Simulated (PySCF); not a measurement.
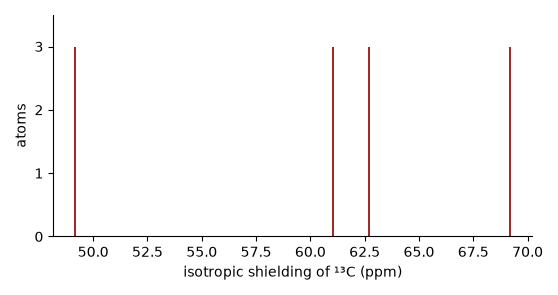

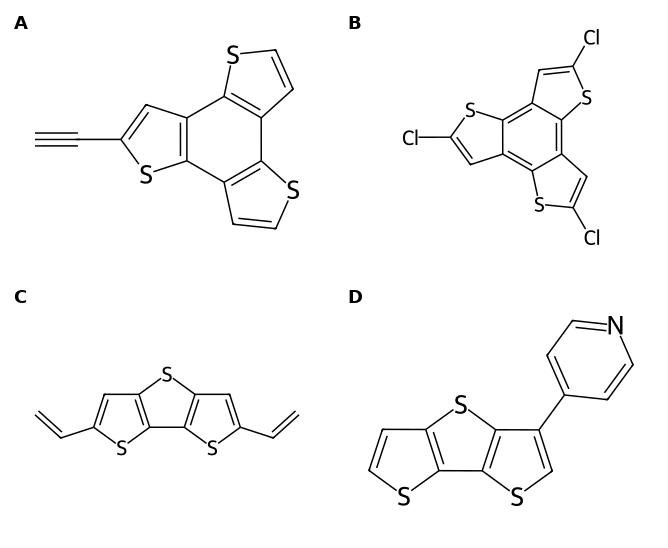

The sticks are computed shieldings of one of the molecules, for one fixed geometry (GFN2-xTB) with near-equal lines merged to their mean. Low shielding means a high chemical shift. Method: GIAO KT3/pcSseg-1 NMR shielding, non-relativistic, gas phase (PySCF 2.14.0).

> Match the spectrum to a structure.

B, `Clc1cc2c(s1)c1cc(Cl)sc1c1cc(Cl)sc21`. Its 12 C atoms give lines at 49.2 (3 atoms), 61.0 (3 atoms), 62.7 (3 atoms), 69.2 (3 atoms) ppm.

Time and hardware: 4 timed runs behind this (KT3/pcSseg-1 NMR shielding) took 18 to 49 s of wall time each, on one thread of Arm Neoverse N1 or Arm Neoverse V1. Shared hosts.
